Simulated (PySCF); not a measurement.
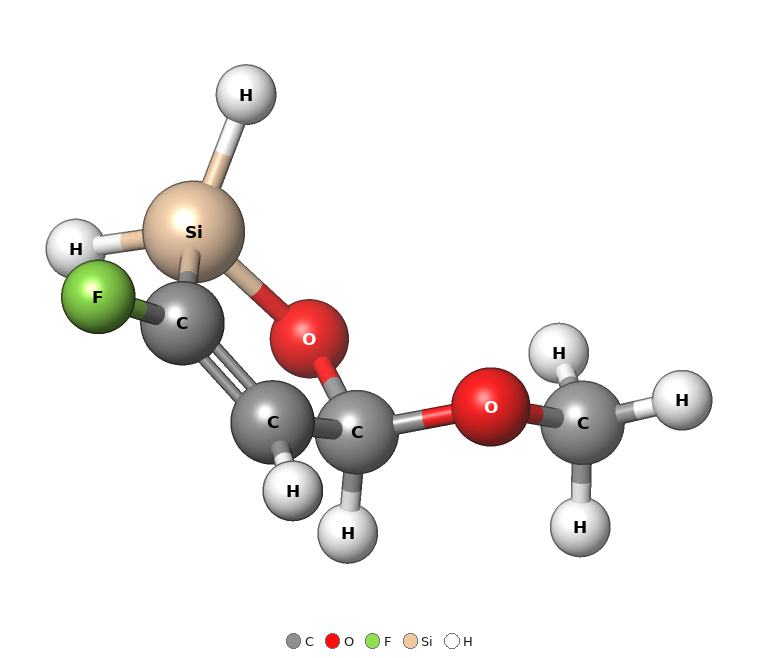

Computed geometry: GFN2-xTB optimisation. No frequency run is at hand to confirm it as a minimum. Method: B3LYP/pcJ-1, gas phase (PySCF 2.14.0).

Computed properties:

The species is C4H7FO2Si (`CO[C@H]1C=C(F)[SiH2]O1`).
- dipole moment: 1.40 D

The geometry is semi-empirical. Around Si such bond lengths and angles can be off by a tenth of an ångström or more and by several degrees, and values that hang on the shape move with them.

Time and hardware: the B3LYP/pcJ-1 indirect spin-spin coupling run behind this (15 atoms in its input) took 3.1 min on one thread of Arm Neoverse N1, with a peak memory of 1.4 GiB. The host was shared with other jobs.
